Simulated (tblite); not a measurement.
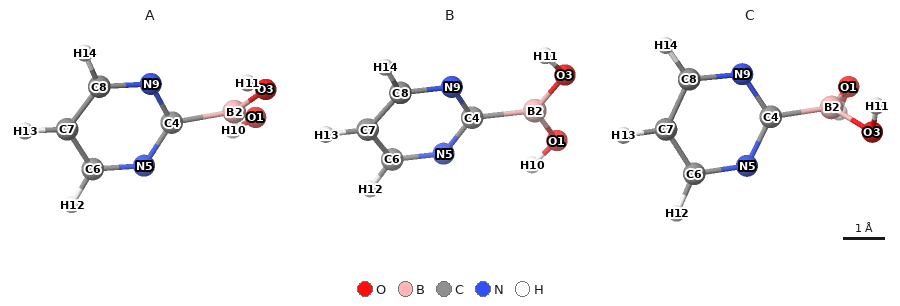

3 geometries from one relaxation of C$_{4}$H$_{5}$BN$_{2}$O$_{2}$, in shuffled order. The picture is a ball-and-stick view, seen at a tilt.

The calculation used tblite 0.8.0, GFN2-xTB geometry optimisation, gas phase. 

### Put them in the order of the run, from the start to the converged end.

C, A, B. They are steps 0, 49, 103, at +42.6 kcal/mol, +4.10 kcal/mol relative to the last. Over 103 geometry steps the energy falls by 42.6 kcal/mol. H11 moves most after the best rigid fit: 1.51 Å. By element the largest moves are H 1.51 Å, O 1.46 Å, N 0.66 Å, C 0.66 Å, B 0.13 Å. Near-neighbour distances that change, for instance: B2–O3 1.478 → 1.344 Å, B2–C4 1.565 → 1.607 Å, C8–N9 1.363 → 1.321 Å, O1–H10 0.992 → 0.959 Å. Among the angles between lasting bonds that change: B2–O3–H11 104.5° → 113.3°, C6–C7–C8 123.2° → 115.8°, N5–C6–C7 116.3° → 122.2°. Among other motions, torsion angles change about B2–C4 by about 105°, B2–O3 by about 75°, O1–B2 by about 70°.

The GFN2-xTB geometry optimisation behind this (14 atoms in its input) needed 0.5 s (wall time) on one thread of Arm Neoverse V2, with a peak memory of 0.18 GiB. The host was shared with other jobs.
